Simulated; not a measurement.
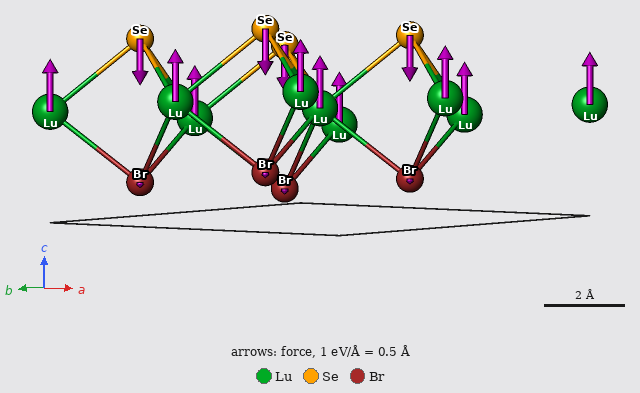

Starting geometry of a slab of composition LuSeBr (coarse preliminary run) with the computed forces as purple arrows. The picture is a ball-and-stick view of the 2 × 2 repeat of the cell, outlined in the plane, without the vacuum, seen from a free direction.

Method: DFT PBE+D3(BJ), scalar-relativistic, plane waves, PAW. Set-up: plane-wave cutoff 420 eV; k-point mesh 6 × 6 × 1; occupations gaussian; smearing width 0.1 eV; no spin polarisation; cell and atoms relaxed; force threshold 0.05 eV/Å; at most 80 steps.

Is this structure relaxed? If not, where do the atoms go?

Answer. It isn't relaxed: the largest force vector, on the Lu atom, is 2.70 eV/Å. The atoms end up moving mostly along the starting forces (cosine between the two patterns 0.98). The Se atom moves most relative to the cell and the layer's centre: 0.16 Å along the normal (−c). By element the largest moves are Se 0.16 Å, Lu 0.14 Å, Br 0.01 Å. In the plane the drawn cell goes a 7.932 → 7.740 Å (−2.4 %), b 7.932 → 7.740 Å (−2.4 %). Among the contacts that change: Lu–Se 2.927 → 2.705 Å, Br–Lu 2.927 → 2.967 Å. Bond angles that change, for instance: Se–Lu–Se 85.3° → 91.4°, Lu–Se–Lu 85.3° → 91.4°, Lu–Br–Lu 85.3° → 81.4°. The energy falls by 0.473 eV per cell of the calculation in 4 accepted moves (5 points after the start). The largest force component goes from 2.7 to 0.0023 eV/Å. The SCF was repeated once at an unchanged geometry on a basis and grid sized afresh for the cell, which shifted the energy by 0.6 meV per cell of the calculation at most. Cost: 23 s on 2 threads of Intel(R) Xeon(R) Platinum 8488C (Sapphire Rapids), with other jobs on the host, peak memory 0.7 GiB.
